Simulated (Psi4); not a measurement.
## Single-point calculation, with input and output: AlH₅O

System: AlH₅O (Al(H2O)H3).
Method: CCSD(T)/cc-pVDZ, RHF (Psi4 1.11).

The geometry was optimised with M06-2X/6-311G**.

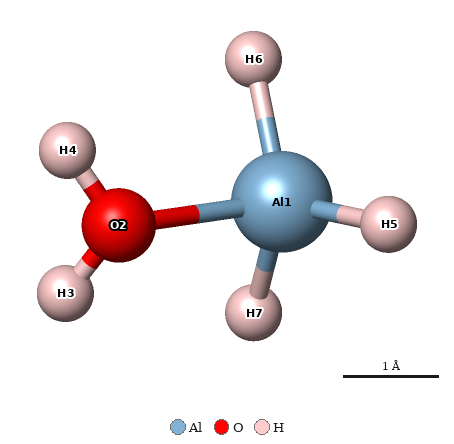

*The structure (ball-and-stick view, seen at a tilt; atoms are numbered from 1 in the order of the input). Sticks mark near contacts.*

Bond lengths as drawn: Al–H 1.58 to 1.59 Å, Al–O 2.03 Å and H–O 0.96 Å.

### The input (run.py)
```python
import psi4

psi4.set_memory('1600 MB')
psi4.set_num_threads(1)
psi4.set_output_file('run.log', False)

molecule = psi4.geometry("""
0 1
Al     0.053122    -0.073155    -0.921277
O     -0.014566     0.035623     1.102681
H     -0.791181    -0.370073     1.501762
H      0.093265     0.916984     1.474747
H      1.378447    -0.897663    -1.189590
H      0.086928     1.500906    -1.170163
H     -1.345640    -0.821915    -1.075022
""")

psi4.set_options({
    'basis': 'cc-pVDZ',
    'reference': 'rhf',
    'scf_type': 'pk',
    'freeze_core': True,
})

E = psi4.energy("ccsd(t)")
print(f'total energy {E:.8f} hartree = {E * 27.211386:.5f} eV')
```

Machine: 1 thread of Intel Xeon (Granite Rapids), 12 GiB of memory available, shared host.

Launch command:
```bash
python run.py
```

### What the program printed
```
:17:55:16,68 INFO     [psi4.driver.task_planner:259] PLANNING Atomic:  keywords={'FREEZE_CORE': '1', 'REFERENCE': 'RHF', 'SCF_TYPE': 'PK', 'function_kwargs': {}}
:17:55:16,70 INFO     [psi4.driver.driver:531] Compute energy(): method=ccsd(t), basis=cc-pvdz, molecule=default, nre=60.780355908117585

    h
    h
    h

    -----------------------------------------------------------------------

    Memory:     1.5 GiB
    Threads:    1
                ecpint, einsums, f̶o̶r̶t̶e̶, gauxc, gcp, g̶d̶m̶a̶, geometric, g̶p̶u̶_̶d̶f̶c̶c̶,
                i̶n̶t̶e̶g̶r̶a̶t̶o̶r̶x̶x̶, i̶p̶i̶, libefp, m̶d̶i̶, m̶p̶2̶d̶, m̶r̶c̶c̶, ooo,
                o̶p̶e̶n̶f̶e̶r̶m̶i̶o̶n̶p̶s̶i̶4̶, pcmsolver, p̶s̶i̶4̶f̶o̶c̶k̶c̶i̶, p̶s̶i̶x̶a̶s̶,
                p̶y̶e̶i̶n̶s̶u̶m̶s̶, r̶e̶s̶p̶, s̶i̶m̶i̶n̶t̶, s̶n̶s̶m̶p̶2̶,
                v̶2̶r̶d̶m̶_̶c̶a̶s̶s̶c̶f̶

   => Loading Basis Set <=

    Name: CC-PVDZ
    Role: ORBITAL
    Keyword: BASIS

         ---------------------------------------------------------
                                   SCF
                              RHF Reference
                        1 Threads,   1525 MiB Core
         ---------------------------------------------------------

  ==> Geometry <==

    Molecular point group: c1
    Full point group: C1

    Geometry (in Angstrom), charge = 0, multiplicity = 1:

       Center              X                  Y                   Z               Mass
    ------------   -----------------  -----------------  -----------------  -----------------
         AL           0.040258964706    -0.050803084962    -0.761286541879    26.981538530000
         O           -0.027429035294     0.057974915038     1.262671458121    15.994914619570
         H           -0.804044035294    -0.347721084962     1.661752458121     1.007825032230
         H            0.080401964706     0.939335915038     1.634737458121     1.007825032230
         H            1.365583964706    -0.875311084962    -1.029599541879     1.007825032230
         H            0.074064964706     1.523257915038    -1.010172541879     1.007825032230
         H           -1.358503035294    -0.799563084962    -0.915031541879     1.007825032230

  Running in c1 symmetry.

  Rotational constants: A =      1.88642  B =      0.31266  C =      0.30676 [cm^-1]
  Rotational constants: A =  56553.52991  B =   9373.28125  C =   9196.34660 [MHz]
  Nuclear repulsion =   60.780355908117585

  Charge       = 0
  Multiplicity = 1
  Electrons    = 26
  Nalpha       = 13
  Nbeta        = 13

  ==> Algorithm <==

  SCF Algorithm Type is PK.
  DIIS enabled.
  MOM disabled.
  Fractional occupation disabled.
  Guess Type is SAD.
  Energy threshold   = 1.00e-08
  Density threshold  = 1.00e-08
  Integral threshold = 1.00e-12

  ==> Primary Basis <==

  Basis Set: CC-PVDZ
    Blend: CC-PVDZ
    Number of shells: 29
    Number of basis functions: 57
    Number of Cartesian functions: 59
    Spherical Harmonics?: true
    Max angular momentum: 2

  ==> Integral Setup <==

  Using in-core PK algorithm.
   Calculation information:
      Number of atoms:                   7
      Number of AO shells:              29
      Number of primitives:             97
      Number of atomic orbitals:        59
      Number of basis functions:        57

      Integral cutoff                 1.00e-12
      Number of threads:                 1

  Performing in-core PK
  Using 2734062 doubles for integral storage.
  We computed 94814 shell quartets total.
  Whereas there are 94830 unique shell quartets.

  ==> DiskJK: Disk-Based J/K Matrices <==

    J tasked:                  Yes
    K tasked:                  Yes
    wK tasked:                  No
    Memory [MiB]:             1144
    Schwarz Cutoff:          1E-12

  Minimum eigenvalue in the overlap matrix is 2.0580964319E-02.
  Reciprocal condition number of the overlap matrix is 4.6365315295E-03.
    Using symmetric orthogonalization.

  ==> Pre-Iterations <==

  SCF Guess: Superposition of Atomic Densities via on-the-fly atomic UHF (no occupation information).

   -------------------------
    Irrep   Nso     Nmo
   -------------------------
     A         57      57
   -------------------------
    Total      57      57
   -------------------------

  ==> Iterations <==

                        Total Energy        Delta E     RMS |[F,P]|

   @RHF iter SAD:  -318.84896917242412   -3.18849e+02   0.00000e+00
   @RHF iter   1:  -319.63411055110134   -7.85141e-01   5.94182e-03 DIIS/ADIIS
   @RHF iter   2:  -319.68029318789854   -4.61826e-02   2.98424e-03 DIIS/ADIIS
   @RHF iter   3:  -319.69058165395438   -1.02885e-02   5.43291e-04 DIIS/ADIIS
   @RHF iter   4:  -319.69127442903715   -6.92775e-04   1.06733e-04 DIIS/ADIIS
   @RHF iter   5:  -319.69130465409330   -3.02251e-05   2.22089e-05 DIIS
   @RHF iter   6:  -319.69130656688566   -1.91279e-06   3.43825e-06 DIIS
   @RHF iter   7:  -319.69130661491022   -4.80246e-08   4.68758e-07 DIIS
   @RHF iter   8:  -319.69130661577395   -8.63736e-10   9.00184e-08 DIIS
   @RHF iter   9:  -319.69130661580584   -3.18892e-11   1.92983e-08 DIIS
   @RHF iter  10:  -319.69130661580721   -1.36424e-12   3.26940e-09 DIIS
  Energy and wave function converged.

  ==> Post-Iterations <==

    Orbital Energies [Eh]
    ---------------------

    Doubly Occupied:

       1A    -58.440460     2A    -20.667720     3A     -4.855436
       4A     -3.170825     5A     -3.168598     6A     -3.168434
       7A     -1.454063     8A     -0.818538     9A     -0.719444
      10A     -0.626907    11A     -0.507601    12A     -0.397423
      13A     -0.391503

    Virtual:

      14A      0.098158    15A      0.167565    16A      0.172395
      17A      0.175151    18A      0.205309    19A      0.291030
      20A      0.323815    21A      0.385527    22A      0.385908
      23A      0.433083    24A      0.438144    25A      0.462700
      26A      0.560200    27A      0.566365    28A      0.643829
      29A      0.773238    30A      0.806860    31A      0.946669
      32A      1.034335    33A      1.049728    34A      1.173156
      35A      1.219301    36A      1.254090    37A      1.413012
      38A      1.540287    39A      1.540838    40A      1.659231
      41A      1.720607    42A      1.752461    43A      1.860480
      44A      1.888044    45A      1.902363    46A      1.914287
      47A      2.021666    48A      2.170199    49A      2.224085
      50A      2.252373    51A      2.371787    52A      2.390604
      53A      3.162955    54A      3.237559    55A      3.368719
      56A      3.806952    57A      4.056488

    Final Occupation by Irrep:
              A
    DOCC [    13 ]
    NA   [    13 ]
    NB   [    13 ]

  @RHF Final Energy:  -319.69130661580721

   => Energetics <=

    Nuclear Repulsion Energy =             60.7803559081175848
    One-Electron Energy =                -564.1694190209371982
    Two-Electron Energy =                 183.6977564970124206
    Total Energy =                       -319.6913066158072070

Computation Completed

Properties will be evaluated at   0.000000,   0.000000,   0.000000 [a0]

Properties computed using the SCF density matrix

 Multipole Moments:

 ------------------------------------------------------------------------------------
     Multipole            Electronic (a.u.)      Nuclear  (a.u.)        Total (a.u.)
 ------------------------------------------------------------------------------------

 L = 1.  Multiply by 2.5417464519 to convert [e a0] to [Debye]
 Dipole X            :          0.1781130           -0.6397893           -0.4616763
 Dipole Y            :         -0.0845158            0.4598796            0.3753638
 Dipole Z            :          0.8036342            1.0324196            1.8360538
 Magnitude           :                                                    1.9300613

 ------------------------------------------------------------------------------------

	total time  =          1 seconds =       0.02 minutes
 MINTS: Wrapper to libmints.

   Calculation information:
      Number of threads:                 1
      Number of atoms:                   7
      Number of AO shells:              29
      Number of SO shells:              29
      Number of primitives:             97
      Number of atomic orbitals:        59
      Number of basis functions:        57

      Number of irreps:                  1
      Integral cutoff                 1.00e-12
      Number of functions per irrep: [  57 ]

 OEINTS: Overlap, kinetic, potential, dipole, and quadrupole integrals
         stored in file 35.

      Computing two-electron integrals...done
      Computed 1347638 non-zero two-electron integrals.
        Stored in file 33.

	Wfn Parameters:
	--------------------
	Wavefunction         = CCSD_T
	Number of irreps     = 1
	Number of MOs        = 57
	Number of active MOs = 51
	AO-Basis             = NONE
	Semicanonical        = false
	Reference            = RHF
	Print Level          = 1

	IRREP	# MOs	# FZDC	# DOCC	# SOCC	# VIRT	# FZVR
	-----	-----	------	------	------	------	------
	 A	   57	    6	    7	    0	    44	    0
	Transforming integrals...
	IWL integrals will be deleted.
	(OO|OO)...
	Presorting SO-basis two-electron integrals.
	Sorting File: SO Ints (nn|nn) nbuckets = 1
	Constructing frozen core operators
	Starting first half-transformation.
	Sorting half-transformed integrals.
	First half integral transformation complete.
	Starting second half-transformation.
	Two-electron integral transformation complete.
	(OO|OV)...
	Starting second half-transformation.
	Two-electron integral transformation complete.
	(OO|VV)...
	Starting second half-transformation.
	Two-electron integral transformation complete.
	(OV|OO)...
	Starting first half-transformation.
	Sorting half-transformed integrals.
	First half integral transformation complete.
	Starting second half-transformation.
	Two-electron integral transformation complete.
	(OV|OV)...
	Starting second half-transformation.
	Two-electron integral transformation complete.
	(OV|VV)...
	Starting second half-transformation.
	Two-electron integral transformation complete.
	(VV|OO)...
	Starting first half-transformation.
	Sorting half-transformed integrals.
	First half integral transformation complete.
	Starting second half-transformation.
	Two-electron integral transformation complete.
	(VV|OV)...
	Starting second half-transformation.
	Two-electron integral transformation complete.
	(VV|VV)...
	Starting second half-transformation.
	Two-electron integral transformation complete.
	Frozen core energy     =   -338.96419016326757

	Size of irrep 0 of <ab|cd> integrals:      3.748 (MW) /     29.985 (MB)
	Total:                                     3.748 (MW) /     29.985 (MB)

	Size of irrep 0 of <ia|bc> integrals:      0.596 (MW) /      4.770 (MB)
	Total:                                     0.596 (MW) /      4.770 (MB)

	Size of irrep 0 of tijab amplitudes:       0.095 (MW) /      0.759 (MB)
	Total:                                     0.095 (MW) /      0.759 (MB)

	Nuclear Rep. energy          =     60.78035590811758
	SCF energy                   =   -319.69130661580721
	One-electron energy          =    -73.18398698984065
	Two-electron energy          =     31.67651462918352
	Reference energy             =   -319.69130661580709

	total time  =          1 seconds =       0.02 minutes
            **************************
            *                        *
            *        CCENERGY        *
            *                        *
            **************************

    Nuclear Rep. energy (wfn)     =   60.780355908117585
    SCF energy          (wfn)     = -319.691306615807207
    Reference energy    (file100) = -319.691306615807093

    Input parameters:
    -----------------
    Wave function   =     CCSD_T
    Reference wfn   =     RHF
    Brueckner       =     No
    Memory (Mbytes) =     1600.0
    Maxiter         =     50
    R_Convergence   =     1.0e-07
    E_Convergence   =     1.0e-06
    Restart         =     Yes
    DIIS            =     Yes
    AO Basis        =     NONE
    ABCD            =     NEW
    Cache Level     =     2
    Cache Type      =     LOW
    Print Level     =     1
    Num. of threads =     1
    # Amps to Print =     10
    Print MP2 Amps? =     No
    Analyze T2 Amps =     No
    Print Pair Ener =     No
    Local CC        =     No
    SCS-MP2         =     False
    SCSN-MP2        =     False
    SCS-CCSD        =     False

MP2 correlation energy -0.2851768086876538
                Solving CC Amplitude Equations
                ------------------------------
  Iter             Energy              RMS        T1Diag      D1Diag    New D1Diag    D2Diag
  ----     ---------------------    ---------   ----------  ----------  ----------   --------
     0        -0.285176808687654    0.000e+00    0.000000    0.000000    0.000000    0.110210
     1        -0.305967992028299    5.531e-02    0.005823    0.012308    0.012308    0.131865
     2        -0.316317068512727    1.810e-02    0.007178    0.013369    0.013369    0.141919
     3        -0.317028995792747    4.716e-03    0.008036    0.015159    0.015159    0.143546
     4        -0.317028459561010    1.515e-03    0.008263    0.015342    0.015342    0.143812
     5        -0.317060012015234    4.122e-04    0.008337    0.015440    0.015440    0.143867
     6        -0.317057852623277    1.210e-04    0.008353    0.015456    0.015456    0.143874
     7        -0.317054666284240    3.691e-05    0.008355    0.015456    0.015456    0.143876
     8        -0.317054503743975    1.230e-05    0.008355    0.015457    0.015457    0.143878
     9        -0.317054557602314    4.288e-06    0.008356    0.015457    0.015457    0.143878
    10        -0.317054463089460    1.815e-06    0.008355    0.015456    0.015456    0.143878
    11        -0.317054519899805    6.356e-07    0.008355    0.015456    0.015456    0.143878
    12        -0.317054524668426    1.540e-07    0.008355    0.015456    0.015456    0.143878
    13        -0.317054530134672    4.648e-08    0.008356    0.015456    0.015456    0.143878

    Iterations converged.

    Largest TIA Amplitudes:
              2   5        -0.0083896743
              5   2         0.0076819858
              3   3        -0.0076482428
              4   1         0.0075176137
              2   1        -0.0073360488
              1  37         0.0068595009
              1   4        -0.0065580801
              4   5        -0.0061682603
              6  19        -0.0059830465
              5  18        -0.0054294514

    Largest TIjAb Amplitudes:
      1   1  16  16        -0.0305456608
      6   6   5   5        -0.0297270937
      5   5   5   5        -0.0286873889
      1   1  15  15        -0.0262125146
      6   6  19  19        -0.0261971988
      1   1   4   4        -0.0255396123
      6   6   3   3        -0.0248633715
      3   3  20  20        -0.0245171900
      4   4   5   5        -0.0243582387
      5   5  18  18        -0.0226415657

    SCF energy       (wfn)                    = -319.691306615807207
    Reference energy (file100)                = -319.691306615807093

    Opposite-spin MP2 correlation energy      =   -0.227371740060176
    Same-spin MP2 correlation energy          =   -0.057805068627477
    Singles MP2 correlation energy            =   -0.000000000000000
    MP2 correlation energy                    =   -0.285176808687654
      * MP2 total energy                      = -319.976483424494745

    Opposite-spin CCSD correlation energy     =   -0.264173514278393
    Same-spin CCSD correlation energy         =   -0.052881015856279
    Singles CCSD correlation energy           =    0.000000000000000
    CCSD correlation energy                   =   -0.317054530134672
      * CCSD total energy                     = -320.008361145941763

            **************************
            *                        *
            *        CCTRIPLES       *
            *                        *
            **************************

    Wave function   =    CCSD_T
    Reference wfn   =      RHF

    Nuclear Rep. energy (wfn)                =   60.780355908117585
    SCF energy          (wfn)                = -319.691306615807207
    Reference energy    (file100)            = -319.691306615807093
    CCSD energy         (file100)            =   -0.317054530134672
    Total CCSD energy   (file100)            = -320.008361145941763

    Number of ijk index combinations:               84
    Approx. words needed per explicit thread:          340736
    Number of threads for explicit ijk threading:    1

    MKL num_threads set to 1 for explicit threading.

    (T) energy                                =   -0.004950411137980
      * CCSD(T) total energy                  = -320.013311557079760
```

### Standard output
```
total energy -320.01331156 hartree = -8708.00575 eV
```

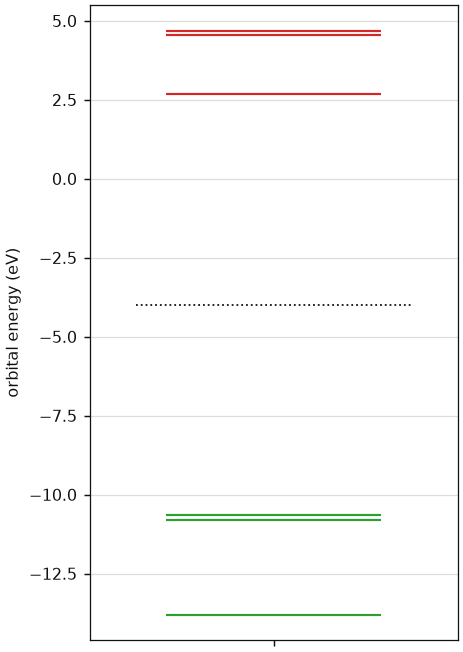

*Orbital energies near the frontier (SCF reference); the dotted line parts filled from empty levels, and levels within 0.02 eV of each other stand side by side.*

Highest filled −10.65 eV, lowest empty 2.67 eV, 13.32 eV apart.

### Results in brief

- outcome: converged
- total energy: −320.013312 hartree
- SCF energy: −319.691307 hartree
- MP2 energy: −319.976483 hartree
- CCSD energy: −320.008361 hartree
- correlation energy: −0.322005 hartree
- (T) correction: −0.004950 hartree
- basis functions: 57
- T1 diagnostic: 0.008
- HOMO of the SCF reference: −10.65 eV
- LUMO of the SCF reference: 2.67 eV
- wall time: 6 s (CPU time 4 s; the host was busy)
- peak memory: 0.29 GiB
